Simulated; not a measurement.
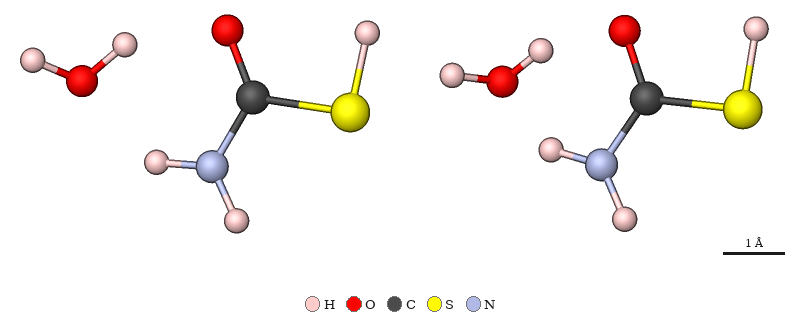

Two geometries of CH5NO2S (started from a transition state, displaced along its imaginary mode), drawn at one scale. One is the start of a relaxation, the other its converged end. Style: ball-and-stick. Shown at a tilt.

Level of theory: RKS PBE0-D4/def2-TZVP. (force threshold 0.005 eV/Å; at most 200 steps)

Question: Which geometry has the lower energy?

Answer: The left one is the relaxed one. Over 9 accepted moves (10 points after the start) the energy falls by 96.2 kJ/mol. Largest force component: 6.8 eV/Å at the start, 0.0011 eV/Å at the end. The line search rejected the trial step at point 4 of the run, counted from 0. An H atom moves most after the best rigid fit: 0.46 Å. Largest moves by element: H 0.46 Å, O 0.35 Å, N 0.20 Å, S 0.14 Å, C 0.12 Å. Near-neighbour distances that change, for instance: H–O 1.493 → 1.979 Å, H–O 0.875 → 0.974 Å, H–N 0.983 → 1.017 Å, H–N 1.014 → 1.003 Å. Among the angles between lasting bonds that change: H–N–H 132.0° → 121.0°, C–N–H 110.3° → 117.2°, H–O–H 112.2° → 106.0°.

The PBE0-D4/def2-TZVP run behind this (10 atoms in its input) took 36 s on 4 threads (processor not recorded). The program was a development build.
